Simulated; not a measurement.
# Filling a jellium sphere with rs = 3.53 bohr: electrons 7 to 14

Aim: add electrons one at a time to a jellium sphere with rs = 3.53 bohr, try the lowest free levels for each, keep the configuration of least energy, and see where shells close. The background charge grows with the count, so each cluster is neutral; its cation and anion are computed too.

The numbers are computed with a radial solver (version 2): non-relativistic spin-polarised Kohn-Sham, LDA (Slater exchange, Perdew-Wang correlation), spherically averaged shells.

### Step 1. The model

| Quantity | Value |
| --- | --- |
| well | a jellium sphere with rs = 3.53 bohr |
| functional | LDA (Slater exchange, Perdew-Wang correlation) |
| levels | named by radial order: 1s, 1p, 1d, 2s, 1f and so on |
| units | hartree and bohr; summary energies in eV |
| configuration carried in | 1s2 1p(up 3, down 1) (N = 6, energy -0.349383) |

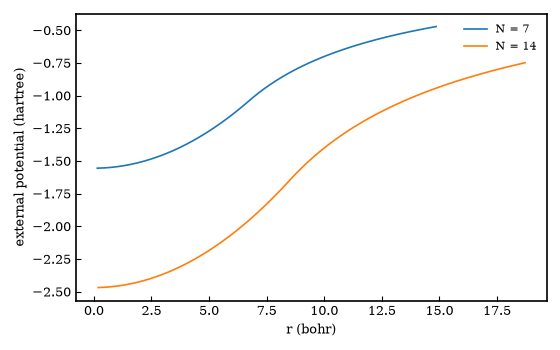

The external potential that the electrons feel, for the smallest and largest background.

### Step 2. Electron number 7

Next run: add 1p down. Settings of this run:

```ini
kind = jellium
xc = PW
rs = 3.53  # bohr
electrons = 7
background = 7  # e
configuration = 1s2 1p(up 3, down 2)
```

Started as:

```
> python run_model.py task.json out
```

task.json names the series; the program runs every candidate in turn, and a move starts from the lowest state found so far. In the records, mag is the spin moment and err the last SCF error.

Main fields of the result record, rounded:

```text
status: converged
energy_total [hartree]: -0.430761597
energy_kinetic [hartree]: 0.5319137
energy_external [hartree]: -8.409197
energy_hartree [hartree]: 4.080636
energy_xc [hartree]: -0.9879626
energy_background [hartree]: 4.353848
orbitals [level, occupation, hartree, mean radius in bohr]:
  - ["1s up", 1, -0.19031, 4.57476]
  - ["1p up", 3, -0.128543, 5.69944]
  - ["1s down", 1, -0.182357, 4.58668]
  - ["1p down", 2, -0.120975, 5.76]
r2_mean [bohr^2]: 32.71161
mag [bohr magneton]: 1
err: 8e-10
spill_out [electrons]: 1.540707
```

It took 0.06 s on 1 thread of Intel Xeon Platinum 8488C, shared host; peak memory 0.23 GiB.

Next run: add 1d up. Changed: configuration = 1s2 1p(up 3, down 1) 1d(up 1, down 0).

Result:

```text
status: converged
energy_total [hartree]: -0.374822315
energy_kinetic [hartree]: 0.5822314
energy_external [hartree]: -8.344938
energy_hartree [hartree]: 4.021102
energy_xc [hartree]: -0.987066
energy_background [hartree]: 4.353848
orbitals [level, occupation, hartree, mean radius in bohr]:
  - ["1s up", 1, -0.205433, 4.51963]
  - ["1p up", 3, -0.142131, 5.61544]
  - ["1d up", 1, -0.070301, 6.78119]
  - ["1s down", 1, -0.183961, 4.48199]
  - ["1p down", 1, -0.119853, 5.7248]
r2_mean [bohr^2]: 33.90661
mag [bohr magneton]: 3
err: 4.9e-10
spill_out [electrons]: 1.655944
```

Next run: add 2s up. Changed: configuration = 1s2 1p(up 3, down 1) 2s(up 1, down 0).

Result:

```text
status: converged
energy_total [hartree]: -0.361900934
energy_kinetic [hartree]: 0.550811
energy_external [hartree]: -8.263564
energy_hartree [hartree]: 3.95789
energy_xc [hartree]: -0.960886
energy_background [hartree]: 4.353848
orbitals [level, occupation, hartree, mean radius in bohr]:
  - ["1s up", 1, -0.213104, 4.52133]
  - ["1p up", 3, -0.149867, 5.6303]
  - ["2s up", 1, -0.0657717, 7.26562]
  - ["1s down", 1, -0.189762, 4.64755]
  - ["1p down", 1, -0.129874, 5.75482]
r2_mean [bohr^2]: 36.39587
mag [bohr magneton]: 3
err: 8.3e-10
spill_out [electrons]: 1.864882
```

The cation, at the same background. Changed: electrons = 6, configuration = 1s2 1p(up 3, down 1).

Result:

```text
status: converged
energy_total [hartree]: -0.249205098
energy_kinetic [hartree]: 0.5004764
energy_external [hartree]: -7.434606
energy_hartree [hartree]: 3.195488
energy_xc [hartree]: -0.864412
energy_background [hartree]: 4.353848
orbitals [level, occupation, hartree, mean radius in bohr]:
  - ["1s up", 1, -0.329068, 4.37938]
  - ["1p up", 3, -0.261567, 5.37082]
  - ["1s down", 1, -0.310672, 4.3894]
  - ["1p down", 1, -0.243587, 5.46416]
r2_mean [bohr^2]: 28.62058
mag [bohr magneton]: 2
err: 1.9e-09
spill_out [electrons]: 0.9588301
```

The anion, at the same background. Changed: electrons = 8, configuration = 1s2 1p6.

Result:

```text
status: converged
energy_total [hartree]: -0.494833207
energy_kinetic [hartree]: 0.5440323
energy_external [hartree]: -9.279452
energy_hartree [hartree]: 4.988262
energy_xc [hartree]: -1.101523
energy_background [hartree]: 4.353848
orbitals [level, occupation, hartree, mean radius in bohr]:
  - ["1s up", 1, -0.0665626, 4.74959]
  - ["1p up", 3, -0.00953734, 6.12405]
  - ["1s down", 1, -0.0665626, 4.74959]
  - ["1p down", 3, -0.00953734, 6.12405]
r2_mean [bohr^2]: 37.98715
mag [bohr magneton]: 0
err: 1e-11
spill_out [electrons]: 2.303477
```

| candidate | configuration | above the lowest (eV) |
| --- | --- | --- |
| add 1p down | 1s2 1p(up 3, down 2) | lowest |
| add 1d up | 1s2 1p(up 3, down 1) 1d(up 1, down 0) | 1.52 |
| add 2s up | 1s2 1p(up 3, down 1) 2s(up 1, down 0) | 1.87 |

Kept: 1s2 1p(up 3, down 2).

### Step 3. Electron number 8

Next run: add 1p down. Settings of this run:

```ini
kind = jellium
xc = PW
rs = 3.53  # bohr
electrons = 8
background = 8  # e
configuration = 1s2 1p6
```

Main fields of the result record, rounded:

```text
status: converged
energy_total [hartree]: -0.523985746
energy_kinetic [hartree]: 0.5901681
energy_external [hartree]: -10.56056
energy_hartree [hartree]: 5.14809
energy_xc [hartree]: -1.140778
energy_background [hartree]: 5.439093
orbitals [level, occupation, hartree, mean radius in bohr]:
  - ["1s up", 1, -0.187625, 4.74838]
  - ["1p up", 3, -0.13025, 5.86859]
  - ["1s down", 1, -0.187625, 4.74838]
  - ["1p down", 3, -0.13025, 5.86859]
r2_mean [bohr^2]: 34.85307
mag [bohr magneton]: 0
err: 6.7e-10
spill_out [electrons]: 1.644663
alpha [bohr^3]: 530.4653
```

Run time: 0.08 s. Hardware: 1 thread of Intel Xeon Platinum 8488C, shared host; peak memory 0.23 GiB.

Next run: add 1d up. Changed: configuration = 1s2 1p(up 3, down 2) 1d(up 1, down 0).

Result:

```text
status: converged
energy_total [hartree]: -0.463435365
energy_kinetic [hartree]: 0.6388407
energy_external [hartree]: -10.49565
energy_hartree [hartree]: 5.086986
energy_xc [hartree]: -1.132706
energy_background [hartree]: 5.439093
orbitals [level, occupation, hartree, mean radius in bohr]:
  - ["1s up", 1, -0.201662, 4.69456]
  - ["1p up", 3, -0.142949, 5.7874]
  - ["1d up", 1, -0.0751282, 6.89208]
  - ["1s down", 1, -0.189896, 4.65065]
  - ["1p down", 2, -0.130182, 5.82679]
r2_mean [bohr^2]: 35.85963
mag [bohr magneton]: 2
err: 3e-10
spill_out [electrons]: 1.753173
```

Next run: add 1d down. Changed: configuration = 1s2 1p(up 3, down 2) 1d(up 0, down 1).

Result:

```text
status: converged
energy_total [hartree]: -0.457801334
energy_kinetic [hartree]: 0.6364175
energy_external [hartree]: -10.48862
energy_hartree [hartree]: 5.080665
energy_xc [hartree]: -1.125355
energy_background [hartree]: 5.439093
orbitals [level, occupation, hartree, mean radius in bohr]:
  - ["1s up", 1, -0.198549, 4.63674]
  - ["1p up", 3, -0.138415, 5.76452]
  - ["1s down", 1, -0.19523, 4.71103]
  - ["1p down", 2, -0.136964, 5.84206]
  - ["1d down", 1, -0.0704735, 6.99147]
r2_mean [bohr^2]: 36.00335
mag [bohr magneton]: 0
err: 5e-10
spill_out [electrons]: 1.766163
```

The cation, at the same background. Changed: electrons = 7, configuration = 1s2 1p(up 2, down 3).

Result:

```text
status: converged
energy_total [hartree]: -0.333953451
energy_kinetic [hartree]: 0.5625015
energy_external [hartree]: -9.487312
energy_hartree [hartree]: 4.16168
energy_xc [hartree]: -1.009916
energy_background [hartree]: 5.439093
orbitals [level, occupation, hartree, mean radius in bohr]:
  - ["1s up", 1, -0.313226, 4.56935]
  - ["1p up", 2, -0.25123, 5.60304]
  - ["1s down", 1, -0.321336, 4.56091]
  - ["1p down", 3, -0.259081, 5.55954]
r2_mean [bohr^2]: 31.10389
mag [bohr magneton]: -1
err: 6.7e-11
spill_out [electrons]: 1.075652
```

The anion, at the same background (1s2 1p6 1d(up 1, down 0)): an occupied level came out unbound, so its energy isn't used.

| candidate | configuration | above the lowest (eV) |
| --- | --- | --- |
| add 1p down | 1s2 1p6 | lowest |
| add 1d up | 1s2 1p(up 3, down 2) 1d(up 1, down 0) | 1.65 |
| add 1d down | 1s2 1p(up 3, down 2) 1d(up 0, down 1) | 1.80 |

The series goes on from 1s2 1p6.

From the same record, its empty bound levels (hartree) and its density (bohr, e/bohr³):

```text
empty: [["1d up", -0.06436], ["2s up", -0.050154], ["1d down", -0.06436], ["2s down", -0.050154]]
r: [0.2361, 0.8295, 1.423, 2.016, 2.61, 3.203, 3.797, 4.39, 4.983, 5.577, 6.17, 6.763, 7.357, 7.95, 8.544, 9.137, 9.73, 10.32, 10.92, 11.51]
n: [0.003676, 0.003968, 0.004523, 0.005218, 0.005892, 0.006367, 0.006494, 0.006189, 0.005464, 0.004435, 0.003297, 0.002245, 0.001414, 0.0008408, 0.0004792, 0.0002651, 0.0001432, 7.633e-05, 3.972e-05, 2.067e-05]
```

### Step 4. Electron number 9

Next run: add 1d up. Settings of this run:

```ini
kind = jellium
xc = PW
rs = 3.53  # bohr
electrons = 9
background = 9  # e
configuration = 1s2 1p6 1d(up 1, down 0)
```

Main fields of the result record, rounded:

```text
status: converged
energy_total [hartree]: -0.562468145
energy_kinetic [hartree]: 0.691106
energy_external [hartree]: -12.84191
energy_hartree [hartree]: 6.254255
energy_xc [hartree]: -1.284741
energy_background [hartree]: 6.618822
orbitals [level, occupation, hartree, mean radius in bohr]:
  - ["1s up", 1, -0.197578, 4.8674]
  - ["1p up", 3, -0.142938, 5.9614]
  - ["1d up", 1, -0.0788845, 7.02058]
  - ["1s down", 1, -0.193644, 4.81062]
  - ["1p down", 3, -0.137749, 5.944]
r2_mean [bohr^2]: 37.78275
mag [bohr magneton]: 1
err: 1.5e-11
spill_out [electrons]: 1.840846
```

It took 0.09 s on 1 thread of Intel Xeon Platinum 8488C, shared host; peak memory 0.23 GiB.

Next run: add 2s up. Changed: configuration = 1s2 1p6 2s(up 1, down 0).

Result:

```text
status: converged
energy_total [hartree]: -0.545831928
energy_kinetic [hartree]: 0.6681109
energy_external [hartree]: -12.76095
energy_hartree [hartree]: 6.188523
energy_xc [hartree]: -1.260337
energy_background [hartree]: 6.618822
orbitals [level, occupation, hartree, mean radius in bohr]:
  - ["1s up", 1, -0.203455, 4.87407]
  - ["1p up", 3, -0.148975, 5.98106]
  - ["2s up", 1, -0.0688457, 7.15808]
  - ["1s down", 1, -0.197468, 5.00776]
  - ["1p down", 3, -0.145809, 5.99302]
r2_mean [bohr^2]: 39.46709
mag [bohr magneton]: 1
err: 2.4e-11
spill_out [electrons]: 2.050148
```

Next run: move 1d up to 2s up: the same state as a run above.

The cation, at the same background. Changed: electrons = 8, configuration = 1s2 1p6.

Result:

```text
status: converged
energy_total [hartree]: -0.430246726
energy_kinetic [hartree]: 0.6198029
energy_external [hartree]: -11.74039
energy_hartree [hartree]: 5.234074
energy_xc [hartree]: -1.162559
energy_background [hartree]: 6.618822
orbitals [level, occupation, hartree, mean radius in bohr]:
  - ["1s up", 1, -0.313679, 4.73853]
  - ["1p up", 3, -0.255995, 5.7457]
  - ["1s down", 1, -0.313679, 4.73853]
  - ["1p down", 3, -0.255995, 5.7457]
r2_mean [bohr^2]: 33.41274
mag [bohr magneton]: 0
err: 4.2e-10
spill_out [electrons]: 1.178622
```

The anion, at the same background (1s2 1p6 1d(up 2, down 0)): an occupied level came out unbound, so its energy isn't used.

| candidate | configuration | above the lowest (eV) |
| --- | --- | --- |
| add 1d up | 1s2 1p6 1d(up 1, down 0) | lowest |
| add 2s up | 1s2 1p6 2s(up 1, down 0) | 0.453 |
| move 1d up to 2s up | 1s2 1p6 2s(up 1, down 0) | 0.453 |

The series goes on from 1s2 1p6 1d(up 1, down 0).

### Step 5. Electron number 10

Next run: add 1d up. Settings of this run:

```ini
kind = jellium
xc = PW
rs = 3.53  # bohr
electrons = 10
background = 10  # e
configuration = 1s2 1p6 1d(up 2, down 0)
```

Main fields of the result record, rounded:

```text
status: converged
energy_total [hartree]: -0.612409923
energy_kinetic [hartree]: 0.7895821
energy_external [hartree]: -15.32121
energy_hartree [hartree]: 7.466131
energy_xc [hartree]: -1.436298
energy_background [hartree]: 7.889386
orbitals [level, occupation, hartree, mean radius in bohr]:
  - ["1s up", 1, -0.204533, 4.98292]
  - ["1p up", 3, -0.152379, 6.05963]
  - ["1d up", 2, -0.0902619, 7.0505]
  - ["1s down", 1, -0.196978, 4.87504]
  - ["1p down", 3, -0.142566, 6.03162]
r2_mean [bohr^2]: 40.26479
mag [bohr magneton]: 2
err: 4.8e-11
spill_out [electrons]: 1.998616
```

It took 0.08 s on 1 thread of Intel Xeon Platinum 8488C, shared host; peak memory 0.23 GiB.

Next run: add 1d down. Changed: configuration = 1s2 1p6 1d(up 1, down 1).

Result:

```text
status: converged
energy_total [hartree]: -0.607306367
energy_kinetic [hartree]: 0.7877824
energy_external [hartree]: -15.31552
energy_hartree [hartree]: 7.460876
energy_xc [hartree]: -1.42983
energy_background [hartree]: 7.889386
orbitals [level, occupation, hartree, mean radius in bohr]:
  - ["1s up", 1, -0.201484, 4.93019]
  - ["1p up", 3, -0.148238, 6.04521]
  - ["1d up", 1, -0.085882, 7.07441]
  - ["1s down", 1, -0.201484, 4.93019]
  - ["1p down", 3, -0.148238, 6.04521]
  - ["1d down", 1, -0.085882, 7.07441]
r2_mean [bohr^2]: 40.35058
mag [bohr magneton]: 0
err: 1.7e-12
spill_out [electrons]: 2.007263
```

Next run: add 2s up. Changed: configuration = 1s2 1p6 1d(up 1, down 0) 2s(up 1, down 0).

Result:

```text
status: converged
energy_total [hartree]: -0.593370938
energy_kinetic [hartree]: 0.7703565
energy_external [hartree]: -15.24654
energy_hartree [hartree]: 7.405288
energy_xc [hartree]: -1.411857
energy_background [hartree]: 7.889386
orbitals [level, occupation, hartree, mean radius in bohr]:
  - ["1s up", 1, -0.209283, 4.99991]
  - ["1p up", 3, -0.157488, 6.08242]
  - ["1d up", 1, -0.0958338, 7.07494]
  - ["2s up", 1, -0.0766439, 6.9307]
  - ["1s down", 1, -0.199077, 5.10351]
  - ["1p down", 3, -0.149337, 6.09341]
r2_mean [bohr^2]: 41.54148
mag [bohr magneton]: 2
err: 8.8e-11
spill_out [electrons]: 2.20387
```

Next run: move 1d up to 1d down: the same state as a run above.

The cation, at the same background. Changed: electrons = 9, configuration = 1s2 1p6 1d(up 1, down 0).

Result:

```text
status: converged
energy_total [hartree]: -0.469067144
energy_kinetic [hartree]: 0.7245023
energy_external [hartree]: -14.12729
energy_hartree [hartree]: 6.352974
energy_xc [hartree]: -1.308643
energy_background [hartree]: 7.889386
orbitals [level, occupation, hartree, mean radius in bohr]:
  - ["1s up", 1, -0.318649, 4.86743]
  - ["1p up", 3, -0.263976, 5.86824]
  - ["1d up", 1, -0.197609, 6.72988]
  - ["1s down", 1, -0.31434, 4.81267]
  - ["1p down", 3, -0.258435, 5.85226]
r2_mean [bohr^2]: 36.26553
mag [bohr magneton]: 1
err: 1.9e-10
spill_out [electrons]: 1.352417
```

The anion, at the same background (1s2 1p6 1d(up 3, down 0)): an occupied level came out unbound, so its energy isn't used.

| candidate | configuration | above the lowest (eV) |
| --- | --- | --- |
| add 1d up | 1s2 1p6 1d(up 2, down 0) | lowest |
| add 1d down | 1s2 1p6 1d(up 1, down 1) | 0.139 |
| add 2s up | 1s2 1p6 1d(up 1, down 0) 2s(up 1, down 0) | 0.518 |
| move 1d up to 1d down | 1s2 1p6 1d(up 1, down 1) | 0.139 |

Lowest: 1s2 1p6 1d(up 2, down 0).

### Step 6. N = 11

Next run: add 1d up. Settings of this run:

```ini
kind = jellium
xc = PW
rs = 3.53  # bohr
electrons = 11
background = 11  # e
configuration = 1s2 1p6 1d(up 3, down 0)
```

Main fields of the result record, rounded:

```text
status: converged
energy_total [hartree]: -0.672334027
energy_kinetic [hartree]: 0.8842861
energy_external [hartree]: -17.98753
energy_hartree [hartree]: 8.776442
energy_xc [hartree]: -1.593174
energy_background [hartree]: 9.247642
orbitals [level, occupation, hartree, mean radius in bohr]:
  - ["1s up", 1, -0.209543, 5.09437]
  - ["1p up", 3, -0.15964, 6.1614]
  - ["1d up", 3, -0.0994821, 7.1042]
  - ["1s down", 1, -0.198713, 4.93792]
  - ["1p down", 3, -0.145705, 6.12582]
r2_mean [bohr^2]: 42.50403
mag [bohr magneton]: 3
err: 6.8e-11
spill_out [electrons]: 2.12934
```

Run time: 0.09 s. Hardware: 1 thread of Intel Xeon Platinum 8488C, shared host; peak memory 0.23 GiB.

Next run: add 1d down. Changed: configuration = 1s2 1p6 1d(up 2, down 1).

Result:

```text
status: converged
energy_total [hartree]: -0.662744886
energy_kinetic [hartree]: 0.8812152
energy_external [hartree]: -17.97755
energy_hartree [hartree]: 8.767217
energy_xc [hartree]: -1.581271
energy_background [hartree]: 9.247642
orbitals [level, occupation, hartree, mean radius in bohr]:
  - ["1s up", 1, -0.207128, 5.04382]
  - ["1p up", 3, -0.15624, 6.14777]
  - ["1d up", 2, -0.0958531, 7.12241]
  - ["1s down", 1, -0.203533, 4.99321]
  - ["1p down", 3, -0.151641, 6.13714]
  - ["1d down", 1, -0.0910949, 7.14859]
r2_mean [bohr^2]: 42.63227
mag [bohr magneton]: 1
err: 1.2e-10
spill_out [electrons]: 2.144636
```

Next run: add 2s up. Changed: configuration = 1s2 1p6 1d(up 2, down 0) 2s(up 1, down 0).

Result:

```text
status: converged
energy_total [hartree]: -0.651668883
energy_kinetic [hartree]: 0.8683079
energy_external [hartree]: -17.91843
energy_hartree [hartree]: 8.719326
energy_xc [hartree]: -1.568513
energy_background [hartree]: 9.247642
orbitals [level, occupation, hartree, mean radius in bohr]:
  - ["1s up", 1, -0.213449, 5.11987]
  - ["1p up", 3, -0.164046, 6.18692]
  - ["1d up", 2, -0.104374, 7.12395]
  - ["2s up", 1, -0.0833463, 6.77985]
  - ["1s down", 1, -0.199459, 5.1963]
  - ["1p down", 3, -0.15148, 6.19885]
r2_mean [bohr^2]: 43.5062
mag [bohr magneton]: 3
err: 4.5e-11
spill_out [electrons]: 2.32655
```

Next run: move 1d up to 1d down: the same state as a run above.

The cation, at the same background. Changed: electrons = 10, configuration = 1s2 1p6 1d(up 2, down 0).

Result:

```text
status: converged
energy_total [hartree]: -0.520220919
energy_kinetic [hartree]: 0.824572
energy_external [hartree]: -16.70419
energy_hartree [hartree]: 7.572954
energy_xc [hartree]: -1.4612
energy_background [hartree]: 9.247642
orbitals [level, occupation, hartree, mean radius in bohr]:
  - ["1s up", 1, -0.321664, 4.98899]
  - ["1p up", 3, -0.269625, 5.9873]
  - ["1d up", 2, -0.20583, 6.82265]
  - ["1s down", 1, -0.313563, 4.88393]
  - ["1p down", 3, -0.259298, 5.96]
r2_mean [bohr^2]: 38.80097
mag [bohr magneton]: 2
err: 1.4e-11
spill_out [electrons]: 1.496573
```

The anion, at the same background. Changed: electrons = 12, configuration = 1s2 1p6 1d(up 4, down 0).

Result:

```text
status: converged
energy_total [hartree]: -0.721788754
energy_kinetic [hartree]: 0.9233864
energy_external [hartree]: -19.16482
energy_hartree [hartree]: 9.984379
energy_xc [hartree]: -1.712376
energy_background [hartree]: 9.247642
orbitals [level, occupation, hartree, mean radius in bohr]:
  - ["1s up", 1, -0.106158, 5.17402]
  - ["1p up", 3, -0.0578083, 6.33193]
  - ["1d up", 4, -0.00106241, 7.4777]
  - ["1s down", 1, -0.0934723, 4.96744]
  - ["1p down", 3, -0.0412345, 6.29289]
r2_mean [bohr^2]: 47.05023
mag [bohr magneton]: 4
err: 4.4e-10
spill_out [electrons]: 2.913461
```

| candidate | configuration | above the lowest (eV) |
| --- | --- | --- |
| add 1d up | 1s2 1p6 1d(up 3, down 0) | lowest |
| add 1d down | 1s2 1p6 1d(up 2, down 1) | 0.261 |
| add 2s up | 1s2 1p6 1d(up 2, down 0) 2s(up 1, down 0) | 0.562 |
| move 1d up to 1d down | 1s2 1p6 1d(up 2, down 1) | 0.261 |

The series goes on from 1s2 1p6 1d(up 3, down 0).

(Continued in part 2 of 2.)
